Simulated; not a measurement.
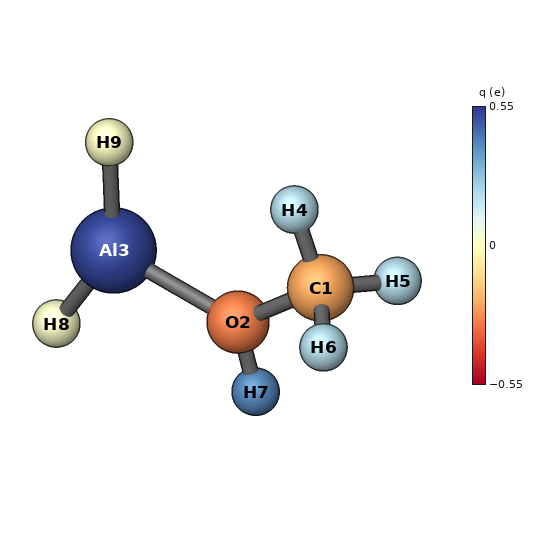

Atoms are coloured by their Mulliken charges. Charge +1, singlet. The geometry was computed by an optimisation with PBE0-D4/def2-TZVP. No frequency run is at hand to confirm it as a minimum. Properties computed with RKS PBE0-D4/def2-TZVP.

List the Mulliken charges.

```tsv
atom	value (e)
C1	−0.23
O2	−0.29
Al3	0.51
H4	0.19
H5	0.20
H6	0.20
H7	0.39
H8	0.02
H9	0.01
```

Mulliken values depend strongly on the basis set and can even reverse the polarity of a bond.

Timing: the PBE0-D4/def2-TZVP relaxation behind this (9 atoms in its input) took 20 s (wall time) on 2 threads of Arm Neoverse V1. The host was shared, and the program was a development build.
